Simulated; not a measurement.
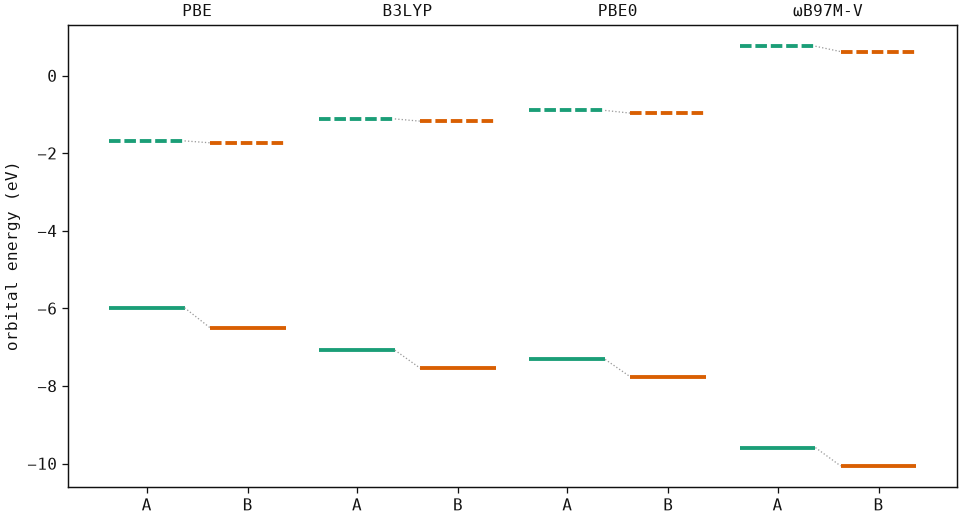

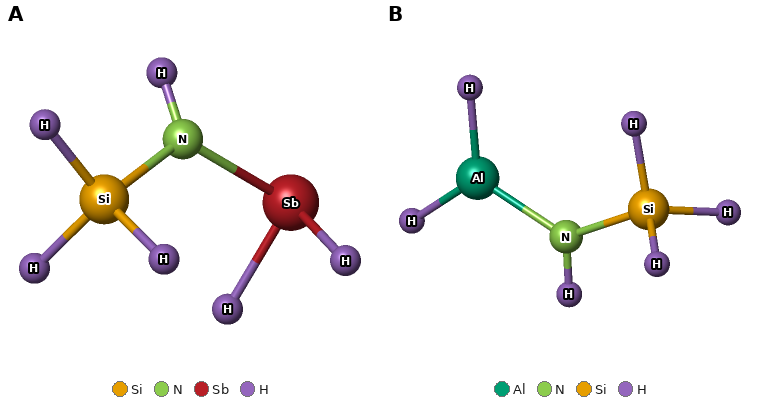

One change: A, SiSbNH₆ (SMILES [SiH3][NH][SbH2]), becomes B, AlSiNH₆ (SMILES [AlH2][NH][SiH3]). SbH₂ on N is replaced by AlH₂. HOMO (solid) and LUMO (dashed) computed in def2-TZVPP at PBE0-D4/def2-TZVP geometries, both minima by their frequencies, gas phase. Empty levels above zero depend strongly on the basis.

Question: What does the change do to HOMO and LUMO?

Answer: PBE: the HOMO falls by 0.51 eV, the LUMO falls by 0.05 eV, and the separation goes from 4.30 to 4.76 eV. B3LYP: the HOMO falls by 0.46 eV, the LUMO falls by 0.06 eV, and the separation goes from 5.96 to 6.37 eV. PBE0: the HOMO falls by 0.45 eV, the LUMO falls by 0.07 eV, and the separation goes from 6.42 to 6.80 eV. ωB97M-V: the HOMO falls by 0.47 eV, the LUMO falls by 0.14 eV, and the separation goes from 10.35 to 10.68 eV.

Question: Do the functionals agree on the effect?

Answer: They agree on the direction for both levels; the HOMO shift lies between −0.51 and −0.45 eV and the LUMO shift between −0.14 and −0.05 eV, while the separations themselves differ by up to 6.0 eV between functionals.

Caveats: core potentials past krypton; spin-orbit coupling is left out, and with Sb it can shift these values.
